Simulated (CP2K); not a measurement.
# A workflow on COF2 (carbonyl fluoride)

We compute the vertical excitations (SVWN5/cc-pVDZ), then the excited states (SVWN5/aug-cc-pVDZ), then the vertical excitations (SVWN5/cc-pVTZ), then the vertical excitations (SVWN5/aug-cc-pVTZ), then the vertical excitations (SVWN5/cc-pVQZ) of COF2 (carbonyl fluoride). 

The results are computed with CP2K 2026.2.

## Step 1: The system as given

The species is COF2 (4 atoms), meant as a singlet with charge 0. SMILES: `O=C(F)F`. The shape is that of a GFN2-xTB optimisation.

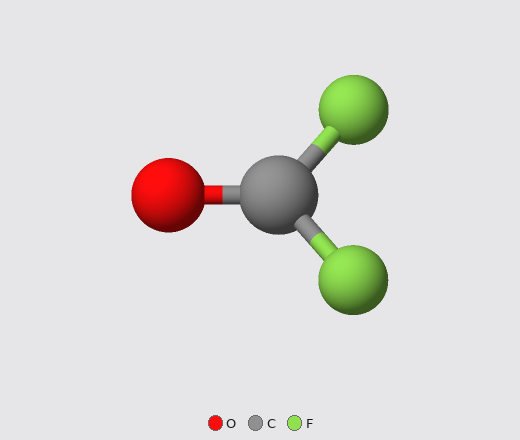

The structure, seen from a chosen angle (oxygen red, carbon grey, fluorine green).

## Step 2: The vertical excitations at SVWN5/cc-pVDZ (dipole form LENGTH) (run 1)

File gas.inp:

```
&GLOBAL
  PROJECT gas
  RUN_TYPE ENERGY
  PRINT_LEVEL MEDIUM
&END GLOBAL

&FORCE_EVAL
  METHOD QS
  &DFT
    BASIS_SET_FILE_NAME ./cc_pvdz.basis
    POTENTIAL_FILE_NAME POTENTIAL
    &QS
      METHOD GAPW
      EPS_DEFAULT 1.0E-10
    &END QS
    &MGRID
      CUTOFF 280
      REL_CUTOFF 50
      NGRIDS 4
    &END MGRID
    &POISSON
      PERIODIC NONE
      POISSON_SOLVER WAVELET
    &END POISSON
    &SCF
      SCF_GUESS ATOMIC
      EPS_SCF 1.0E-06
      MAX_SCF 80
      &DIAGONALIZATION
        ALGORITHM STANDARD
      &END DIAGONALIZATION
      &MIXING
        METHOD DIRECT_P_MIXING
        ALPHA 0.4
      &END MIXING
    &END SCF
    &XC
      &XC_FUNCTIONAL
        &LDA_X
        &END LDA_X
        &LDA_C_VWN
        &END LDA_C_VWN
      &END XC_FUNCTIONAL
    &END XC
    &PRINT
      &MOMENTS
        PERIODIC F
        REFERENCE COM
        MAX_MOMENT 1
      &END MOMENTS
      &MO ON
        ENERGIES T
        OCCUPATION_NUMBERS T
        NDIGITS 6
        &EACH
          QS_SCF 0
        &END EACH
        ADD_LAST NUMERIC
      &END MO
      &HIRSHFELD OFF
      &END HIRSHFELD
    &END PRINT
  &END DFT
  &SUBSYS
    &CELL
      ABC 10.3 10.3 10.3
      PERIODIC NONE
    &END CELL
    &COORD
      SCALED T
      O    0.39830777   0.47644854   0.52304029
      C    0.50911359   0.49044466   0.50935000
      F    0.60169223   0.41178544   0.54911408
      F    0.56715049   0.58821456   0.45088592
    &END COORD
    &KIND O
      BASIS_SET cc-pVDZ
      POTENTIAL ALL
    &END KIND
    &KIND C
      BASIS_SET cc-pVDZ
      POTENTIAL ALL
    &END KIND
    &KIND F
      BASIS_SET cc-pVDZ
      POTENTIAL ALL
    &END KIND
  &END SUBSYS
  &PROPERTIES
    &TDDFPT
      NSTATES 4
      MAX_ITER 50
      CONVERGENCE [eV] 1.0E-04
      &DIPOLE_MOMENTS
        DIPOLE_FORM LENGTH
      &END DIPOLE_MOMENTS
    &END TDDFPT
  &END PROPERTIES
&END FORCE_EVAL
```

Command:

```console
$ OMP_NUM_THREADS=2 cp2k.psmp -i gas.inp -o gas.out
```

Log (excerpt; [...] marks lines left out):

```text
CP2K| version string:                                       CP2K version 2026.2
[...]
 GLOBAL| Method name                                                        CP2K
[...]
 GLOBAL| Run type                                                         ENERGY
[...]
 DFT| Spin restricted Kohn-Sham (RKS) calculation                            RKS
 DFT| Multiplicity                                                             1
[...]
 DFT| Charge                                                                   0
[...]
 FUNCTIONAL| LDA_X:
[...]
 FUNCTIONAL| LDA_C_VWN:
[...]
 QS| Method:                                                                GAPW
[...]
 QS| Density cutoff [a.u.]:                                                140.0
[...]
 QS| Relative density cutoff [a.u.]:                                        25.0
[...]
                             - Atoms:                                          4
[...]
                             - Spherical basis functions:                     56
[...]
 Number of electrons:                                                         32
[...]
     1 P_Mix/Diag. 0.40E+00    0.7     0.81612324      -311.6257430743 -3.12E+02
[...]
    14 DIIS/Diag.  0.85E-06    0.4     0.00000067      -310.9069723889 -2.16E-12
  *** SCF run converged in    14 steps ***
[...]
  Overlap energy of the core charge distribution:               0.00000676936439
  Self energy of the core charge distribution:               -311.14964621651615
  Core Hamiltonian energy:                                    -23.23326821815142
  Hartree energy:                                              45.60253757057237
  Exchange-correlation energy:                                -12.21295673362287
[...]
                     Mulliken Population Analysis
 #  Atom  Element  Kind  Atomic population                           Net charge
       1     O        1          8.105451                             -0.105451
       2     C        2          5.754427                              0.245573
       3     F        3          9.069897                             -0.069897
       4     F        3          9.070225                             -0.070225
 # Total charge                             32.000000                  0.000000
[...]
  Dipole moment [Debye]
    X=  0.9352001E+00 Y=  0.1163416E+00 Z= -0.1143256E+00  Total=      0.9493181
[...]
 TDDFPT|                               1        56        16        40        56
[...]
 TDDFPT|      1       7.15464   1.9772E-05 -1.1846E-04  7.1522E-05   3.42501E-09
 TDDFPT|      2       9.31840  -2.0533E-05  2.7467E-05 -1.5943E-04   6.07149E-09
 TDDFPT|      3       9.89914  -2.7383E-02  1.3891E-01 -7.7326E-02   6.31151E-03
 TDDFPT|      4      10.12516   5.0344E-03  6.0045E-02  1.0608E-01   3.69202E-03
[...]
 ENERGY| Total FORCE_EVAL ( QS ) energy [hartree]           -310.906972388919030
[...]
```

Run time: 19 s. Hardware: 2 threads of Arm Neoverse V1, shared host; peak memory 0.7 GiB.

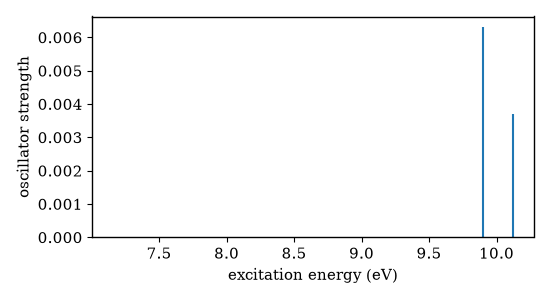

Vertical excitations as sticks.

The roots found:

| excited state | energy (eV) | strength |
| --- | --- | --- |
| 1 | 7.155 | 0.0000 |
| 2 | 9.318 | 0.0000 |
| 3 | 9.899 | 0.0063 |
| 4 | 10.125 | 0.0037 |

## Step 3: The excited states at SVWN5/aug-cc-pVDZ (dipole form LENGTH) (run 2)

File mol.inp:

```
&FORCE_EVAL
   METHOD QUICKSTEP
   &DFT
      BASIS_SET_FILE_NAME ./aug_cc_pvdz.basis
      POTENTIAL_FILE_NAME POTENTIAL
      &QS
         METHOD GAPW
         EPS_DEFAULT 1.0E-10
      &END QS
      &MGRID
         CUTOFF 280
         REL_CUTOFF 50
         NGRIDS 4
      &END MGRID
      &POISSON
         PERIODIC NONE
         POISSON_SOLVER WAVELET
      &END POISSON
      &SCF
         SCF_GUESS ATOMIC
         EPS_SCF 1.0E-06
         MAX_SCF 80
         &DIAGONALIZATION
            ALGORITHM STANDARD
         &END DIAGONALIZATION
         &MIXING
            METHOD DIRECT_P_MIXING
            ALPHA 0.4
         &END MIXING
      &END SCF
      &XC
         &XC_FUNCTIONAL
            &LDA_X
            &END LDA_X
            &LDA_C_VWN
            &END LDA_C_VWN
         &END XC_FUNCTIONAL
      &END XC
      &PRINT
         &MOMENTS
            PERIODIC F
            REFERENCE COM
            MAX_MOMENT 1
         &END MOMENTS
         &MO ON
            ENERGIES T
            OCCUPATION_NUMBERS T
            NDIGITS 6
            &EACH
               QS_SCF 0
            &END EACH
            ADD_LAST NUMERIC
         &END MO
         &HIRSHFELD OFF
         &END HIRSHFELD
      &END PRINT
   &END DFT
   &SUBSYS
      &CELL
         ABC 10.3 10.3 10.3
         PERIODIC NONE
      &END CELL
      &COORD
         SCALED T
         O    0.39830777   0.47644854   0.52304029
         C    0.50911359   0.49044466   0.50935000
         F    0.60169223   0.41178544   0.54911408
         F    0.56715049   0.58821456   0.45088592
      &END COORD
      &KIND O
         BASIS_SET aug-cc-pVDZ
         POTENTIAL ALL
      &END KIND
      &KIND C
         BASIS_SET aug-cc-pVDZ
         POTENTIAL ALL
      &END KIND
      &KIND F
         BASIS_SET aug-cc-pVDZ
         POTENTIAL ALL
      &END KIND
   &END SUBSYS
   &PROPERTIES
      &TDDFPT
         NSTATES 4
         MAX_ITER 50
         CONVERGENCE [eV] 1.0E-04
         &DIPOLE_MOMENTS
            DIPOLE_FORM LENGTH
         &END DIPOLE_MOMENTS
      &END TDDFPT
   &END PROPERTIES
&END FORCE_EVAL
&GLOBAL
   PROJECT_NAME mol
   RUN_TYPE ENERGY
   PRINT_LEVEL MEDIUM
&END GLOBAL
```

Command:

```console
$ OMP_NUM_THREADS=2 cp2k.psmp -i mol.inp -o mol.out
```

Log:

```text
CP2K| version string:                                       CP2K version 2026.2
 CP2K| Input file name                                                   mol.inp

 GLOBAL| Basis set file name                                 ./aug_cc_pvdz.basis
 GLOBAL| Potential file name                                           POTENTIAL
 GLOBAL| Coordinate file name                                      __STD_INPUT__
 GLOBAL| Method name                                                        CP2K
 GLOBAL| Project name                                                        mol
 GLOBAL| Run type                                                         ENERGY
 GLOBAL| FFT library                                                       FFTW3
 GLOBAL| Diagonalization library                                       ScaLAPACK
 GLOBAL| Global print level                                               MEDIUM
 GLOBAL| Total number of message passing processes                             1
 GLOBAL| Number of threads for this process                                    2
 GLOBAL| CPU model name                                                  UNKNOWN

 CELL| Volume [angstrom^3]:                                          1092.727000
 CELL| Vector a [angstrom]:      10.300     0.000     0.000   |a| =    10.300000
 CELL| Vector b [angstrom]:       0.000    10.300     0.000   |b| =    10.300000
 CELL| Vector c [angstrom]:       0.000     0.000    10.300   |c| =    10.300000
 CELL| Angle (b,c), alpha [degree]:                                    90.000000
 CELL| Angle (a,c), beta  [degree]:                                    90.000000
 CELL| Angle (a,b), gamma [degree]:                                    90.000000
 CELL| Numerically orthorhombic:                                             YES
 CELL| Periodicity                                                          NONE

 GENERATE|  Preliminary Number of Bonds generated:                             0
 GENERATE|  Achieved consistency in connectivity generation.

 DFT| Spin restricted Kohn-Sham (RKS) calculation                            RKS
 DFT| Multiplicity                                                             1
 DFT| Number of spin states                                                    1
 DFT| Charge                                                                   0
 DFT| Self-interaction correction (SIC)                                       NO
 DFT| Cutoffs: density                                              1.000000E-10
 DFT|          gradient                                             1.000000E-10
 DFT|          tau                                                  1.000000E-10
 DFT|          cutoff_smoothing_range                               0.000000E+00
 DFT| XC density smoothing                                                  NONE
 DFT| XC derivatives                                                          PW

 FUNCTIONAL| LDA_X:
 FUNCTIONAL| {scale=1.000, spin-unpolarized}
 FUNCTIONAL| LDA_C_VWN:
 FUNCTIONAL| {scale=1.000, spin-unpolarized}

 QS| Method:                                                                GAPW
 QS| Density plane wave grid type                        NON-SPHERICAL FULLSPACE
 QS| Number of grid levels:                                                    4
 QS| Density cutoff [a.u.]:                                                140.0
 QS| Multi grid cutoff [a.u.]: 1) grid level                               140.0
 QS|                           2) grid level                                46.7
 QS|                           3) grid level                                15.6
 QS|                           4) grid level                                 5.2
 QS| Grid level progression factor:                                          3.0
 QS| Relative density cutoff [a.u.]:                                        25.0
 QS| Interaction thresholds: eps_pgf_orb:                                1.0E-05
 QS|                         eps_filter_matrix:                          0.0E+00
 QS|                         eps_core_charge:                            1.0E-12
 QS|                         eps_rho_gspace:                             1.0E-10
 QS|                         eps_rho_rspace:                             1.0E-10
 QS|                         eps_gvg_rspace:                             1.0E-05
 QS|                         eps_ppl:                                    1.0E-02
 QS|                         eps_ppnl:                                   1.0E-07
 QS| GAPW|      One center basis from orbital basis primitives
 QS| GAPW|                   eps_fit:                                    1.0E-04
 QS| GAPW|                   eps_iso:                                    1.0E-12
 QS| GAPW|                   eps_svd:                                    1.0E-08
 QS| GAPW|                   eps_cpc:                                    1.0E-10
 QS| GAPW|   atom-r-grid: quadrature:                                     GC_LOG
 QS| GAPW|      atom-s-grid:  max l :                                          4
 QS| GAPW|      max_l_rho0 :                                                   2

 ATOMIC KIND INFORMATION

  1. Atomic kind: O                                     Number of atoms:       1

     Orbital Basis Set                                               aug-cc-pVDZ

       Number of orbital shell sets:                                           6
[... 169 lines left out ...]
  Step     Update method      Time    Convergence         Total energy    Change
[... 16 lines left out ...]
  *** SCF run converged in    14 steps ***
[... 10 lines left out ...]
  Core Hamiltonian energy:                                    -23.39337976328656
  Hartree energy:                                              45.67016744759776
  Exchange-correlation energy:                                -12.14368307717581
[... 4 lines left out ...]
  Total energy:                                              -310.93546911142204
[... 28 lines left out ...]
  Dipoles are based on the traditional operator.
  Dipole moment [Debye]
[... 19 lines left out ...]
 TDDFPT| Davidson iteration convergence                                0.367E-05
[... 22 lines left out ...]
          Step            Time         Convergence           Conv. states
[... 2 lines left out ...]
    State    Exc. energy (eV)      Convergence (eV)
[... 7 lines left out ...]
    State    Exc. energy (eV)      Convergence (eV)
[... 7 lines left out ...]
    State    Exc. energy (eV)      Convergence (eV)
[... 7 lines left out ...]
    State    Exc. energy (eV)      Convergence (eV)
[... 5 lines left out ...]
             4             1.6          1.1803E-02                      3

    State    Exc. energy (eV)      Convergence (eV)
        1       7.0656015            -2.7949E-10
        2       8.2122511            -3.8148E-07
        3       9.2818391            -1.3618E-08
        4      10.1468353            -3.7125E-01

             5             1.6          1.3643E-02                      3

    State    Exc. energy (eV)      Convergence (eV)
        1       7.0656015            -3.8050E-12
        2       8.2122511            -4.4272E-09
        3       9.2818391            -6.3123E-10
        4      10.0439520            -1.0288E-01

             6             1.6          3.7809E-03                      3

    State    Exc. energy (eV)      Convergence (eV)
        1       7.0656015            -2.9909E-13
        2       8.2122511            -7.7284E-11
        3       9.2818391            -1.6975E-11
        4       9.8214084            -2.2254E-01

             7             1.6          8.1783E-03                      3

    State    Exc. energy (eV)      Convergence (eV)
        1       7.0656015            -6.0421E-15
        2       8.2122511            -4.7733E-13
        3       9.2818391            -1.9939E-13
        4       9.6167199            -2.0469E-01

             8             1.5          7.5222E-03                      3

    State    Exc. energy (eV)      Convergence (eV)
        1       7.0656015             7.5527E-15
        2       8.2122511            -4.5316E-15
        3       9.2818391             4.5316E-15
        4       9.5951022            -2.1618E-02

             9             1.6          7.9444E-04                      3

    State    Exc. energy (eV)      Convergence (eV)
        1       7.0656015            -3.0211E-15
        2       8.2122511            -3.0211E-15
        3       9.2818391            -9.0632E-15
        4       9.5950168            -8.5388E-05

            10             1.6          3.1379E-06                      4

 -------------------------------------------------------------------------------
 -  TDDFPT run converged in 10 iteration(s)
 -------------------------------------------------------------------------------

 R-TDDFPT states of multiplicity 1
 Transition dipoles calculated using length formulation

         State    Excitation        Transition dipole (a.u.)        Oscillator
         number   energy (eV)       x           y           z     strength (a.u.)
         ------------------------------------------------------------------------
 TDDFPT|      1       7.06560  -3.9234E-05  2.2747E-04 -1.2221E-04   1.18087E-08
 TDDFPT|      2       8.21225  -5.7979E-02  2.9810E-01 -1.6599E-01   2.40989E-02
 TDDFPT|      3       9.28184   3.6807E-05 -1.3149E-04  1.9250E-04   1.26662E-08
 TDDFPT|      4       9.59502   7.2169E-03  6.2927E-02  1.1054E-01   3.81567E-03

 TDDFPT : CheckSum E =   0.63181130E+00

 TDDFPT : CheckSum F =   0.24399067E-01

 -------------------------------------------------------------------------------
 -                            Excitation analysis                              -
 -------------------------------------------------------------------------------
        State             Occupied              Virtual             Excitation
        number             orbital              orbital             amplitude
 -------------------------------------------------------------------------------
             1   7.06560 eV
                                16                   17               0.999419
             2   8.21225 eV
                                16                   18               0.995675
                                12                   17              -0.067103
             3   9.28184 eV
                                14                   17              -0.999630
             4   9.59502 eV
                                15                   18              -0.996322
                                13                   17              -0.059713
 -------------------------------------------------------------------------------

 -------------------------------------------------------------------------------
 -                            Natural Orbital analysis                         -
 -------------------------------------------------------------------------------
   STATE NR.      1             7.06560 eV
     Particle-Hole state: 1   Spin:1     Eigenvalue: 0.99930   Sum Eigv: 0.99930
   STATE NR.      2             8.21225 eV
     Particle-Hole state: 1   Spin:1     Eigenvalue: 0.99455   Sum Eigv: 0.99455
   STATE NR.      3             9.28184 eV
     Particle-Hole state: 1   Spin:1     Eigenvalue: 0.99950   Sum Eigv: 0.99950
   STATE NR.      4             9.59502 eV
     Particle-Hole state: 1   Spin:1     Eigenvalue: 0.99522   Sum Eigv: 0.99522
 -------------------------------------------------------------------------------

 ENERGY| Total FORCE_EVAL ( QS ) energy [hartree]           -310.935469111422037

 MEMORY| Estimated peak process memory [MiB]                                 683

 -------------------------------------------------------------------------------
 ----                             MULTIGRID INFO                            ----
 -------------------------------------------------------------------------------
 count for grid        1:          49038          cutoff [a.u.]          140.00
 count for grid        2:           4582          cutoff [a.u.]           46.67
 count for grid        3:           2036          cutoff [a.u.]           15.56
 count for grid        4:            340          cutoff [a.u.]            5.19
 total gridlevel count  :          55996

 -------------------------------------------------------------------------------
 -                                                                             -
 -                                T I M I N G                                  -
 -                                                                             -
 -------------------------------------------------------------------------------
 SUBROUTINE                       CALLS  ASD         SELF TIME        TOTAL TIME
                                MAXIMUM       AVERAGE  MAXIMUM  AVERAGE  MAXIMUM
 CP2K                                 1  1.0    0.048    0.048   23.962   23.962
 qs_energies                          1  2.0    0.000    0.000   23.588   23.588
 qs_energies_properties               1  3.0    0.000    0.000   16.148   16.148
 tddfpt                               1  4.0    0.000    0.000   16.148   16.148
 tddfpt_energies                      1  5.0    0.000    0.000   16.140   16.140
 tddfpt_davidson_solver               1  6.0    0.001    0.001   15.865   15.865
 tddfpt_compute_Aop_evects           10  7.0    0.000    0.000   15.806   15.806
 fhxc_kernel                         10  8.0    0.002    0.002   15.781   15.781
 pw_poisson_solve                    54  9.5    0.470    0.470   11.351   11.351
 tddfpt_apply_coulomb                40  9.0    0.001    0.001    9.034    9.034
 fft_wrap_pw1pw2                    713 10.7    0.013    0.013    8.887    8.887
 fft_wrap_pw1pw2_140                383 11.6    0.111    0.111    8.519    8.519
 scf_env_do_scf                       1  3.0    0.000    0.000    7.338    7.338
 scf_env_do_scf_inner_loop           14  4.0    0.001    0.001    7.338    7.338
 ps_wavelet_solve                    54 10.5    7.177    7.177    7.241    7.241
 -------------------------------------------------------------------------------

 -------------------------------------------------------------------------------
```

It took 24 s on 2 threads of Arm Neoverse V1, shared host; peak memory 0.7 GiB.

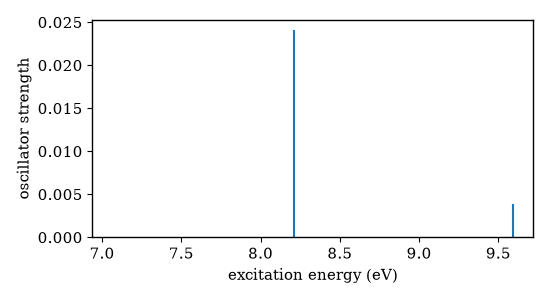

Vertical excitations as sticks.

The roots found:

```csv
excited state,energy (eV),strength
1,7.066,0.0000
2,8.212,0.0241
3,9.282,0.0000
4,9.595,0.0038
```

Runs 3 to 4 aren't shown in full; the table further down has their settings and results.

[end of part 1 of 2]
